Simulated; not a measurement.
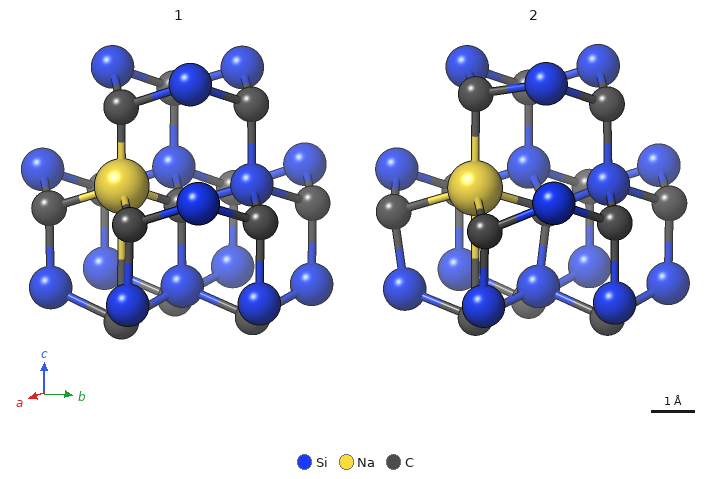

Two geometries of a defect cell of composition Si46Na2C48, drawn at one scale. One is the start of a relaxation, the other its converged end. The picture is a ball-and-stick view of the atoms within 4.2 Å of the atom that moves most (axes of the cell of the calculation (origin shifted)), seen slightly off an axis.

The calculation used DFT, PBEsol, PAW, plane waves. Settings: plane-wave cutoff 420 eV; k-point mesh 1 × 1 × 1; mesh shifted by (0.25, 0.25, 0.25); collinear spin; atoms relaxed in a fixed cell; force threshold 0.03 eV/Å; at most 80 steps.

Which geometry has the lower energy?

Answer. Structure 2 is the relaxed one. Over 5 geometry steps the energy falls by 8.111 eV per cell of the calculation. The largest force component goes from 5.9 to 0.0037 eV/Å. The atom that moves furthest is a C atom (0.34 Å along [−2 1 −1]). By element the largest moves are C 0.34 Å, Si 0.08 Å, Na 0.06 Å. The cell doesn't change. Among the contacts that change: C–Na 1.834 → 2.195 Å, C–Na 1.872 → 2.226 Å, C–Na 1.895 → 2.195 Å, C–Na 1.931 → 2.197 Å. Among the angles between lasting bonds that change: C–Si–C 110.4° → 99.7°, Si–C–Na 110.1° → 99.8°, Si–C–Si 107.8° → 116.6°. Cost: 5.5 s on 1 × NVIDIA GB200 with 8 threads of Arm Neoverse-V2, peak memory 2 GiB.
